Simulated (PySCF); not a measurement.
C₄H₈N₂Si: NMR shielding calculation

The run: NMR shielding calculation of C₄H₈N₂Si, SMILES N[SiH2]n1cccc1. Method and program: GIAO BLYP/pcSseg-1 NMR shielding, non-relativistic, gas phase (PySCF 2.14.0).

Some settings of this run were made unusual or wrong on purpose. The geometry comes from this level: GFN2-xTB.

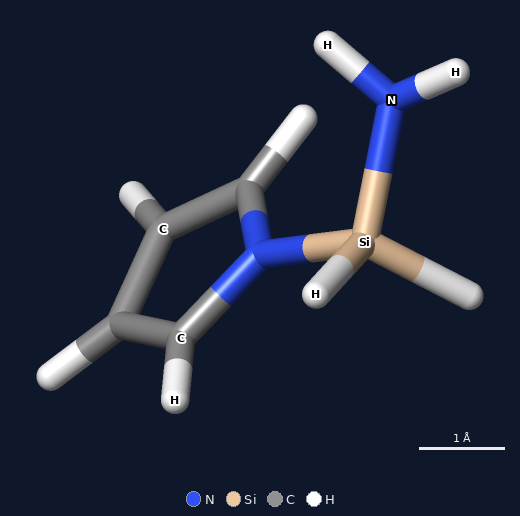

Fig. 1: The structure (stick view, seen at a tilt). Bond lengths as drawn: C–C 1.36 to 1.42 Å, C–H 1.07 Å, C–N 1.37 Å, H–N 1.01 Å, H–Si 1.46 to 1.47 Å and N–Si 1.72 to 1.75 Å.

## The input
```
{"job": {"kind": "nmr", "xc": "BLYP", "basis": "pcSseg-1", "pop": true, "scf": {"guess": "random", "max_cycle": 85}}, "charge": 0, "multiplicity": 1}
N      2.354937     0.958425     0.149710
Si     1.624695    -0.568590    -0.142306
N     -0.091257    -0.258570    -0.030407
C     -1.052762    -1.163200     0.327322
C     -2.282739    -0.590143     0.219815
C     -2.077495     0.734822    -0.233012
C     -0.733768     0.898423    -0.377385
H      2.031871     1.521412     0.920859
H      3.351158     1.050433     0.045327
H      1.878082    -1.643016     0.824438
H      2.006030    -0.947620    -1.502642
H     -0.777793    -2.152867     0.635255
H     -3.227200    -1.049417     0.438960
H     -2.837686     1.467267    -0.424218
H     -0.170489     1.750630    -0.700974
```

The first line tells a small driver script what to run in PySCF; the rest is the geometry in Å.

Hardware: 1 CPU thread, shared host.

Run as:
```bash
OMP_NUM_THREADS=1 python <driver script> task.json out
```

## The program's output
```
start from random orthonormal orbitals
final grid: 121720 points
cycle   1  E = -435.8601667616  dE = -3.109e+02  |g| = 2.442e+01  |ddm| = 3.186e+02
cycle   2  E = -258.4135614628  dE =  1.774e+02  |g| = 2.334e+01  |ddm| = 7.805e+01
cycle   3  E = -483.1966791150  dE = -2.248e+02  |g| = 1.191e+01  |ddm| = 7.853e+01
cycle   4  E = -490.2493119085  dE = -7.053e+00  |g| = 1.126e+01  |ddm| = 2.570e+01
cycle   5  E = -537.4627107882  dE = -4.721e+01  |g| = 7.303e+00  |ddm| = 2.743e+01
cycle   6  E = -554.2642244069  dE = -1.680e+01  |g| = 2.531e+00  |ddm| = 2.525e+01
cycle   7  E = -552.5043098715  dE =  1.760e+00  |g| = 3.769e+00  |ddm| = 6.458e+00
cycle   8  E = -556.0065067680  dE = -3.502e+00  |g| = 6.420e-01  |ddm| = 4.806e+00
cycle   9  E = -556.0054358735  dE =  1.071e-03  |g| = 6.773e-01  |ddm| = 1.082e+00
cycle  10  E = -556.0986846492  dE = -9.325e-02  |g| = 2.651e-01  |ddm| = 7.194e-01
cycle  11  E = -556.1149316397  dE = -1.625e-02  |g| = 1.272e-01  |ddm| = 2.917e-01
cycle  12  E = -556.1177171089  dE = -2.785e-03  |g| = 7.385e-02  |ddm| = 1.451e-01
cycle  13  E = -556.1190566691  dE = -1.340e-03  |g| = 9.451e-03  |ddm| = 7.510e-02
cycle  14  E = -556.1190774726  dE = -2.080e-05  |g| = 3.717e-03  |ddm| = 1.371e-02
cycle  15  E = -556.1190796222  dE = -2.150e-06  |g| = 2.550e-03  |ddm| = 5.446e-03
cycle  16  E = -556.1190812258  dE = -1.604e-06  |g| = 1.879e-04  |ddm| = 2.264e-03
cycle  17  E = -556.1190812306  dE = -4.801e-09  |g| = 1.365e-04  |ddm| = 2.861e-04
cycle  18  E = -556.1190812342  dE = -3.602e-09  |g| = 3.534e-05  |ddm| = 1.308e-04
cycle  19  E = -556.1190812344  dE = -1.992e-10  |g| = 1.713e-05  |ddm| = 4.392e-05
converged SCF energy = -556.1190812344

GIAO shielding tensors (ppm)
atom      isotropic    diamagn.    paramagn.     s11        s22        s33       span
  0 N      248.356     315.347     -66.991    205.569    251.069    288.430     82.861
  1 Si     362.295     881.048    -518.753    322.951    358.900    405.035     82.084
  2 N       81.675     328.157    -246.483      0.059     57.409    187.555    187.495
  3 C       54.928     250.034    -195.107    -23.459     59.126    129.117    152.576
  4 C       62.162     254.356    -192.194    -21.176     54.580    153.081    174.257
  5 C       62.077     254.612    -192.535    -22.339     54.553    154.017    176.356
  6 C       55.291     250.579    -195.288    -24.421     57.147    133.148    157.568
  7 H       31.371      32.299      -0.928     24.268     29.288     40.558     16.290
  8 H       31.619      28.989       2.631     24.624     27.101     43.132     18.508
  9 H       25.989      30.200      -4.211     21.625     24.958     31.384      9.759
 10 H       26.237      29.678      -3.441     23.007     24.317     31.387      8.381
 11 H       25.254      31.802      -6.548     22.049     26.020     27.693      5.643
 12 H       25.376      31.509      -6.134     23.412     26.035     26.681      3.269
 13 H       25.316      31.941      -6.625     23.272     25.912     26.764      3.492
 14 H       24.819      33.107      -8.288     20.601     25.251     28.603      8.001
```

## What the run reported

```json
{"quantity": "outcome", "value": "converged"}
{"quantity": "total energy", "value": "−556.119081 hartree"}
{"quantity": "HOMO", "value": "−4.86 eV"}
{"quantity": "LUMO", "value": "−0.23 eV"}
{"quantity": "dipole moment", "value": "2.59 D"}
{"quantity": "isotropic shielding, N", "value": "81.7 to 248.4 ppm"}
{"quantity": "isotropic shielding, Si", "value": "362.3 ppm"}
{"quantity": "isotropic shielding, C", "value": "54.9 to 62.2 ppm"}
{"quantity": "isotropic shielding, H", "value": "24.8 to 31.6 ppm"}
{"quantity": "wall time", "value": "39 s"}
{"quantity": "peak memory", "value": "0.71 GiB"}
```

Some settings of this run were drawn to be unusual or wrong. It converged; results that depend on the unusual settings are not reference values.

Hardware used: one thread of Arm Neoverse V1. The machine was shared with other jobs.
